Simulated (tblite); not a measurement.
# BSi2H7O3: geometry relaxation

BSi2H7O3, SMILES OB(O[SiH3])O[SiH3], computed with GFN2-xTB geometry optimisation, gas phase (tblite 0.8.0).

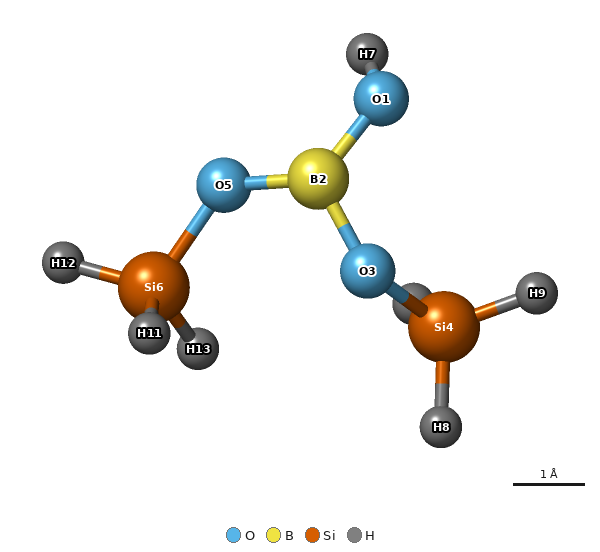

**Figure 1.** The starting structure (ball-and-stick view, seen at a tilt; atoms are numbered from 1 in the order of the input). Bond lengths as drawn: B–O 1.50 Å, H–O 0.97 Å, H–Si 1.40 to 1.44 Å and O–Si 1.76 to 1.77 Å.

### The input
```
{"job": {"kind": "relax", "xc": "GFN2-xTB", "basis": "xTB"}, "charge": 0, "multiplicity": 1}
O     -0.455219    -0.656466     2.464088
B      0.835939    -0.705562     1.695110
O      0.867404     0.149263     0.467065
Si    -0.332078     0.144293    -0.831075
O      1.482002    -2.054583     1.555952
Si     2.624897    -2.536127     0.303736
H     -0.924235    -1.433900     2.817313
H      0.275660     0.511551    -2.067931
H     -1.375591     1.033921    -0.510559
H     -0.874589    -1.182477    -0.944696
H      3.611129    -1.517838     0.165928
H      3.216710    -3.760661     0.650017
H      1.911623    -2.666783    -0.923579
```

The first line tells a small driver script what to run in tblite; the rest is the geometry in Å.

Machine: 1 CPU thread, shared host.

Command:
```bash
OMP_NUM_THREADS=1 python <driver script> task.json out
```

### What the program printed
```
step      E/eV     max force
  0    -561.55950    4.707
  1    -562.40967    3.507
  2    -563.21357    0.977
  3    -563.28494    0.851
  4    -563.43205    0.776
  5    -563.47282    0.591
  6    -563.54074    0.609
  7    -563.60662    0.807
  8    -563.65799    0.637
  9    -563.68499    0.365
 10    -563.69803    0.359
 11    -563.71614    0.401
 12    -563.74355    0.491
 13    -563.76283    0.476
 14    -563.77504    0.385
 15    -563.78252    0.302
 16    -563.78764    0.345
 17    -563.79510    0.249
 18    -563.80495    0.284
 19    -563.81155    0.316
 20    -563.82671    0.337
 21    -563.84115    0.291
 22    -563.85407    0.314
 23    -563.86646    0.330
 24    -563.87910    0.282
 25    -563.88974    0.229
 26    -563.89932    0.324
 27    -563.90714    0.264
 28    -563.91454    0.371
 29    -563.92076    0.410
 30    -563.92667    0.196
 31    -563.93064    0.160
 32    -563.93275    0.132
 33    -563.93406    0.118
 34    -563.93642    0.119
 35    -563.93928    0.105
 36    -563.94149    0.102
 37    -563.94330    0.096
 38    -563.94452    0.079
 39    -563.94530    0.054
 40    -563.94575    0.052
 41    -563.94611    0.071
 42    -563.94653    0.073
 43    -563.94754    0.084
 44    -563.94853    0.091
 45    -563.94942    0.073
 46    -563.94985    0.046
 47    -563.95011    0.045
 48    -563.95045    0.055
 49    -563.95094    0.056
 50    -563.95145    0.073
 51    -563.95189    0.073
 52    -563.95233    0.050
 53    -563.95268    0.094
 54    -563.95304    0.048
 55    -563.95329    0.029
 56    -563.95352    0.030
 57    -563.95368    0.036
 58    -563.95392    0.039
 59    -563.95416    0.057
 60    -563.95444    0.051
 61    -563.95486    0.047
 62    -563.95533    0.043
 63    -563.95561    0.052
 64    -563.95577    0.037
 65    -563.95587    0.042
 66    -563.95603    0.036
 67    -563.95631    0.039
 68    -563.95688    0.071
 69    -563.95771    0.092
 70    -563.95871    0.077
 71    -563.95930    0.059
 72    -563.95971    0.059
 73    -563.96033    0.058
 74    -563.96106    0.066
 75    -563.96226    0.086
 76    -563.96337    0.069
 77    -563.96417    0.049
 78    -563.96461    0.053
 79    -563.96505    0.067
 80    -563.96568    0.063
 81    -563.96664    0.090
 82    -563.96787    0.074
 83    -563.96923    0.077
 84    -563.97074    0.112
 85    -563.97221    0.136
 86    -563.97444    0.114
 87    -563.97708    0.085
 88    -563.97947    0.108
 89    -563.98075    0.091
 90    -563.98247    0.157
 91    -563.98438    0.153
 92    -563.98726    0.176
 93    -563.99077    0.141
 94    -563.99247    0.120
 95    -563.99336    0.060
 96    -563.99377    0.049
 97    -563.99400    0.040
 98    -563.99419    0.034
 99    -563.99438    0.049
100    -563.99474    0.069
101    -563.99520    0.063
102    -563.99569    0.060
103    -563.99609    0.049
104    -563.99642    0.048
105    -563.99671    0.047
106    -563.99706    0.049
107    -563.99751    0.050
108    -563.99811    0.072
109    -563.99876    0.070
110    -563.99923    0.049
111    -563.99950    0.046
112    -563.99971    0.033
113    -563.99988    0.034
114    -564.00000    0.025
115    -564.00009    0.024
116    -564.00016    0.019
117    -564.00022    0.018
118    -564.00026    0.016
119    -564.00030    0.013
120    -564.00032    0.009
121    -564.00034    0.008
```

### Trajectory as extended XYZ (Å, eV, eV/Å), 8 of the 26 frames kept, from step=0 to step=121
```
13
Properties=species:S:1:pos:R:3:forces:R:3 step=0 energy=-561.55950
O    -0.4552   -0.6565    2.4641    2.5410   0.1240  -1.2930
B     0.8359   -0.7056    1.6951   -2.8390  -2.5400  -2.7650
O     0.8674    0.1493    0.4671   -1.3270  -1.6100   1.1640
Si   -0.3321    0.1443   -0.8311    2.0170  -0.5920   2.3430
O     1.4820   -2.0546    1.5560    0.4350   2.7110  -0.8750
Si    2.6249   -2.5361    0.3037   -2.0560   1.5860   1.6560
H    -0.9242   -1.4339    2.8173    1.1260   0.4100  -0.3190
H     0.2757    0.5116   -2.0679    0.7030   0.2300  -0.4010
H    -1.3756    1.0339   -0.5106   -0.8100   0.8520   0.4250
H    -0.8746   -1.1825   -0.9447   -0.1410  -0.5620  -0.0120
H     3.6111   -1.5178    0.1659    0.5740   0.6010   0.0210
H     3.2167   -3.7607    0.6500    0.3170  -1.1230   0.7030
H     1.9116   -2.6668   -0.9236   -0.5400  -0.0860  -0.6470
13
Properties=species:S:1:pos:R:3:forces:R:3 step=20 energy=-563.82671
O    -0.3740   -0.8356    2.3236   -0.1150   0.2160   0.2310
B     0.6201   -0.9134    1.4209   -0.1640  -0.1350  -0.0950
O     0.6217   -0.0549    0.3882    0.0420   0.0120  -0.2540
Si   -0.3759    0.1670   -0.8685   -0.1220  -0.1640   0.1090
O     1.5161   -1.9226    1.4872    0.1450   0.1020  -0.1450
Si    2.5663   -2.4498    0.3615    0.0960  -0.0430  -0.0670
H    -0.3070   -1.4683    3.0327   -0.0420  -0.1600   0.2060
H     0.5387    0.5972   -1.9246   -0.0450   0.0270   0.0570
H    -1.4072    1.1139   -0.4511    0.0060   0.1260  -0.0900
H    -1.0507   -1.1112   -1.1788    0.1060   0.1380  -0.0870
H     3.6313   -1.4655    0.1653    0.0580  -0.0260   0.0740
H     2.9690   -3.6843    1.0269    0.0510  -0.0190  -0.0530
H     1.9153   -2.6480   -0.9421   -0.0160  -0.0730   0.1150
13
Properties=species:S:1:pos:R:3:forces:R:3 step=35 energy=-563.93928
O    -0.2731   -0.9063    2.5323    0.0520  -0.0210  -0.0260
B     0.5083   -1.0033    1.4274    0.0250   0.0440  -0.0930
O     0.2315   -0.2752    0.3463   -0.0830   0.0000  -0.0230
Si   -0.5160    0.2329   -0.9832    0.0500  -0.0100   0.0330
O     1.5704   -1.8442    1.4338   -0.0360  -0.0150  -0.0130
Si    2.6412   -2.4885    0.4026    0.0330  -0.0520   0.0170
H     0.0173   -1.4747    3.2455   -0.0340   0.0290   0.0620
H     0.5499    0.7471   -1.8430    0.0440  -0.0240  -0.0040
H    -1.4446    1.2994   -0.6176   -0.0630  -0.0030   0.0260
H    -1.2009   -0.9096   -1.5971    0.0060   0.0340   0.0280
H     3.7617   -1.5553    0.2440   -0.0700  -0.0330  -0.0120
H     3.0143   -3.7017    1.1333    0.0080   0.0270  -0.0350
H     2.0035   -2.7962   -0.8830    0.0680   0.0250   0.0400
13
Properties=species:S:1:pos:R:3:forces:R:3 step=55 energy=-563.95329
O    -0.1966   -0.8902    2.6025    0.0190  -0.0100   0.0110
B     0.4388   -1.0506    1.4124   -0.0140  -0.0080  -0.0090
O    -0.0392   -0.4210    0.3460   -0.0060  -0.0020  -0.0020
Si   -0.5556    0.2560   -1.0113    0.0210  -0.0020  -0.0050
O     1.5270   -1.8492    1.3409   -0.0160  -0.0140   0.0120
Si    2.6594   -2.5170    0.4032    0.0010  -0.0030   0.0110
H     0.1877   -1.3802    3.3297    0.0080   0.0140  -0.0150
H     0.6183    0.7613   -1.7301   -0.0050  -0.0190   0.0110
H    -1.4574    1.3429   -0.6327   -0.0090   0.0090  -0.0120
H    -1.2426   -0.7916   -1.7697    0.0110   0.0070   0.0030
H     3.7573   -1.5571    0.2821    0.0020   0.0100   0.0020
H     3.0220   -3.6981    1.1867    0.0110   0.0010  -0.0150
H     2.1445   -2.8808   -0.9182   -0.0220   0.0170   0.0070
13
Properties=species:S:1:pos:R:3:forces:R:3 step=70 energy=-563.95871
O    -0.1579   -0.8559    2.6432   -0.0200   0.0150   0.0230
B     0.3974   -1.0826    1.4256   -0.0190  -0.0140   0.0110
O    -0.1498   -0.5029    0.3635   -0.0180  -0.0190   0.0060
Si   -0.5369    0.2272   -1.0091    0.0390   0.0570  -0.0330
O     1.4726   -1.8962    1.3340   -0.0100  -0.0260  -0.0120
Si    2.6267   -2.5048    0.3830    0.0310   0.0310   0.0160
H     0.2775   -1.3076    3.3653    0.0050  -0.0130   0.0270
H     0.6988    0.6925   -1.6478   -0.0050   0.0050   0.0110
H    -1.4158    1.3468   -0.6615    0.0310  -0.0410  -0.0190
H    -1.2059   -0.7710   -1.8431   -0.0170  -0.0240   0.0180
H     3.6784   -1.4901    0.3135    0.0420   0.0030  -0.0360
H     3.0509   -3.6925    1.1261   -0.0420   0.0220  -0.0120
H     2.1275   -2.8382   -0.9513   -0.0160   0.0040   0.0000
13
Properties=species:S:1:pos:R:3:forces:R:3 step=90 energy=-563.98247
O    -0.1939   -0.9002    2.7630    0.0370  -0.0070  -0.0100
B     0.3337   -1.0841    1.5265   -0.0140  -0.0410   0.0370
O    -0.3031   -0.5321    0.4936   -0.0200   0.1290  -0.0870
Si   -0.4036    0.0936   -0.9882    0.0700  -0.0410   0.0880
O     1.4553   -1.8275    1.3736    0.0410   0.0350  -0.0640
Si    2.5237   -2.3691    0.2826   -0.0600   0.0320   0.0530
H     0.2815   -1.3135    3.4841    0.0120  -0.0160  -0.0650
H     0.9294    0.4334   -1.5029   -0.0060  -0.0380   0.0100
H    -1.2022    1.3123   -0.8408   -0.0100  -0.0790   0.0100
H    -1.0312   -0.9440   -1.8086   -0.0150   0.0390  -0.0020
H     3.5988   -1.3784    0.1709   -0.0240   0.0030   0.0450
H     2.9693   -3.6099    0.9234   -0.0350   0.0490  -0.0890
H     1.9060   -2.5560   -1.0357    0.0250  -0.0660   0.0730
13
Properties=species:S:1:pos:R:3:forces:R:3 step=105 energy=-563.99671
O    -0.2011   -0.9460    2.7949    0.0010  -0.0240   0.0090
B     0.3266   -1.0402    1.5501    0.0070   0.0130   0.0020
O    -0.3080   -0.4222    0.5516   -0.0050   0.0430  -0.0020
Si   -0.3624    0.0719   -0.9809    0.0120  -0.0040   0.0130
O     1.4635   -1.7480    1.3632   -0.0350  -0.0230  -0.0220
Si    2.4958   -2.3239    0.2623    0.0290   0.0230   0.0280
H     0.2847   -1.4215    3.4691   -0.0040   0.0210  -0.0110
H     0.9847    0.3434   -1.4991   -0.0260   0.0100   0.0200
H    -1.1809    1.2807   -0.9149    0.0250  -0.0060   0.0000
H    -0.9917   -0.9986   -1.7548   -0.0120  -0.0260  -0.0120
H     3.5826   -1.3468    0.1607   -0.0130  -0.0190  -0.0130
H     2.9147   -3.5834    0.8752    0.0170  -0.0100  -0.0050
H     1.8551   -2.5408   -1.0361    0.0050   0.0010  -0.0070
13
Properties=species:S:1:pos:R:3:forces:R:3 step=121 energy=-564.00034
O    -0.1885   -0.9337    2.8061   -0.0020  -0.0010  -0.0010
B     0.3213   -1.0266    1.5539    0.0020  -0.0050   0.0000
O    -0.2803   -0.3362    0.5815   -0.0010   0.0020   0.0040
Si   -0.3538    0.0729   -0.9756    0.0000   0.0010   0.0030
O     1.4045   -1.8063    1.3362    0.0020   0.0000  -0.0020
Si    2.4861   -2.3273    0.2563    0.0010   0.0050  -0.0020
H     0.2774   -1.4480    3.4650    0.0010   0.0020  -0.0020
H     0.9877    0.3342   -1.5080    0.0040   0.0060  -0.0020
H    -1.1781    1.2777   -0.9510    0.0030  -0.0030  -0.0010
H    -0.9774   -1.0349   -1.7036   -0.0030  -0.0030  -0.0030
H     3.5466   -1.3206    0.1733   -0.0060  -0.0050   0.0020
H     2.9377   -3.5769    0.8658    0.0030   0.0010   0.0040
H     1.8805   -2.5496   -1.0585   -0.0040  -0.0020   0.0000
```

### Key numbers

- outcome: converged
- total energy: −564.0003 eV
- wall time: 5.5 s
- peak memory: 0.18 GiB

Hardware: one thread of Intel Xeon Platinum 8259CL. The machine was shared with other jobs.
